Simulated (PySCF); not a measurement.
## C$_{5}$H$_{8}$: excited-state calculation

The run: excited-state calculation of C$_{5}$H$_{8}$, SMILES C1C[C@H]2C[C@@H]12. Method and program: TDDFT PBE0/def2-SVPD, vertical, gas phase, core orbitals frozen in the response (PySCF 2.14.0).

The geometry comes from this level: GFN2-xTB, MD frame at 625 fs, 200 K. It belongs to a series of runs on one base structure; here: MD frame at 625 fs, 200 K.

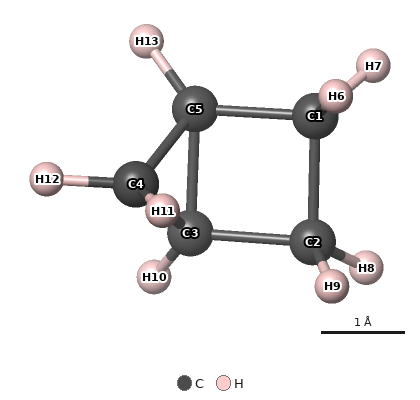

*The structure as given in the input (ball-and-stick view, seen at a tilt; atoms are numbered from 1 in the order of the input).*

Bond lengths as drawn: C–C 1.50 to 1.55 Å and C–H 1.06 to 1.18 Å.

### Results in brief

- outcome: converged
- total energy: −194.903658 hartree
- HOMO: −7.32 eV
- LUMO: 1.00 eV
- dipole moment: 0.21 D
- mean polarisability: 54.78 a.u.
- lowest excitation: 7.10 eV
- hardware: 1 CPU thread, shared host
- wall time: 34 s
- peak memory: 0.72 GiB

### The input
```
{"job": {"kind": "uv", "xc": "PBE0", "basis": "def2-SVPD", "nstates": 5, "ntriplets": 0}, "charge": 0, "multiplicity": 1}
C     -0.729700    -0.852300    -0.480300
C     -1.039500     0.633600    -0.191300
C      0.451200     0.908200    -0.097000
C      0.976300     0.005600     0.974000
C      0.735900    -0.557100    -0.399400
H     -1.112700    -1.509900     0.274300
H     -1.101900    -1.273000    -1.446100
H     -1.567900     1.118200    -0.976700
H     -1.599200     0.703100     0.780300
H      0.897900     1.778500    -0.514400
H      0.383600    -0.146300     1.868700
H      2.001600     0.111000     1.296200
H      1.629800    -0.963200    -1.046700
```

The first line tells a small driver script what to run in PySCF; the rest is the geometry in Å.

Launch command:
```bash
OMP_NUM_THREADS=1 python <driver script> task.json out
```

### Output
```
coarse grid: 10392 points
cycle   1  E = -194.8415687767  dE =  7.262e-01  |g| = 3.228e-01  |ddm| = 5.327e+00
cycle   2  E = -194.8291927191  dE =  1.238e-02  |g| = 4.059e-01  |ddm| = 9.340e-01
cycle   3  E = -194.8724980502  dE = -4.331e-02  |g| = 2.786e-02  |ddm| = 5.471e-01
cycle   4  E = -194.8726296932  dE = -1.316e-04  |g| = 1.294e-02  |ddm| = 1.033e-01
cycle   5  E = -194.8726638590  dE = -3.417e-05  |g| = 4.839e-03  |ddm| = 2.989e-02
cycle   6  E = -194.8726695856  dE = -5.727e-06  |g| = 4.783e-04  |ddm| = 1.046e-02
final grid: 99016 points
cycle   7  E = -194.9036433962  dE = -3.578e-05  |g| = 7.503e-03  |ddm| = 1.553e-01
cycle   8  E = -194.9036340574  dE =  9.339e-06  |g| = 9.715e-03  |ddm| = 2.512e-02
cycle   9  E = -194.9036583909  dE = -2.433e-05  |g| = 4.012e-04  |ddm| = 1.300e-02
cycle  10  E = -194.9036584226  dE = -3.174e-08  |g| = 1.604e-04  |ddm| = 1.523e-03
cycle  11  E = -194.9036584284  dE = -5.756e-09  |g| = 4.776e-05  |ddm| = 3.659e-04
cycle  12  E = -194.9036584289  dE = -5.668e-10  |g| = 7.523e-06  |ddm| = 1.460e-04
```

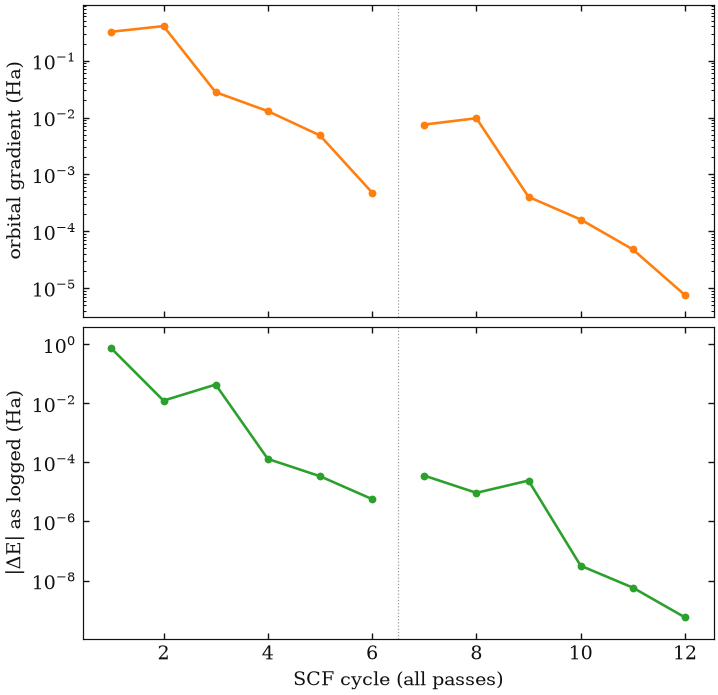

*Convergence of the self-consistent field: orbital gradient and size of the energy change against the SCF cycle. The dotted line marks the change from a coarse to the final integration grid.*

The first 6 cycles use a coarse grid, the final grid takes over at cycle 7, and the field converges after 12 cycles in all.

```
converged SCF energy = -194.9036584289

Static polarisability (au): isotropic 54.781, principal 51.038 55.190 58.115

Singlet excitations
state   eV       nm        f      main configurations
  1   7.0956    174.7   0.01203   H->L 0.96
  2   7.4808    165.7   0.01135   H->L+1 0.84, H->L+2 0.14
  3   7.6117    162.9   0.04427   H->L+2 0.82, H->L+1 0.13
  4   7.7351    160.3   0.00341   H-1->L 0.74, H->L+3 0.23
  5   7.7494    160.0   0.01410   H->L+3 0.75, H-1->L 0.22
```

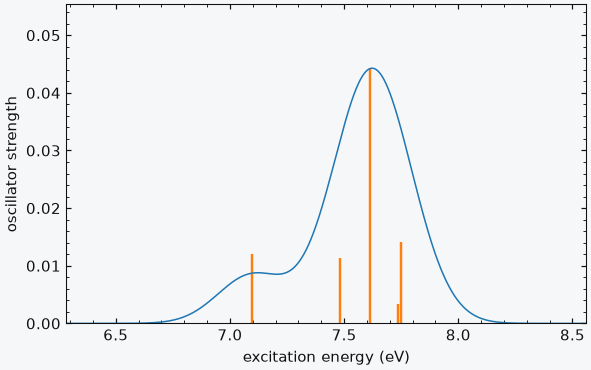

*Computed excitations as sticks (degenerate states added up, dark ones marked on the axis), with a Gaussian envelope of 0.35 eV full width at half maximum, scaled to the tallest.*

Of the 5 states the lowest lies at 7.10 eV (f = 0.012); the strongest line is at 7.61 eV, or 163 nm (f = 0.044).

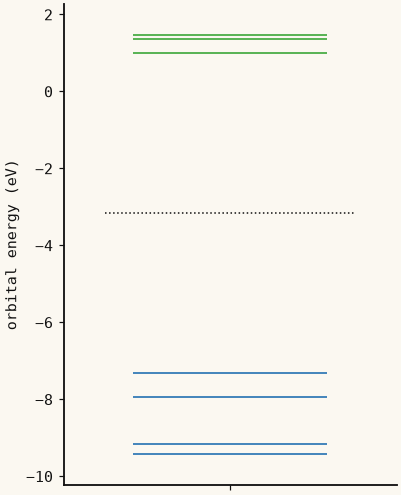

*Orbital energies near the frontier; the dotted line parts filled from empty levels, and levels within 0.02 eV of each other stand side by side.*

Highest filled −7.32 eV, lowest empty 1.00 eV, 8.32 eV apart.
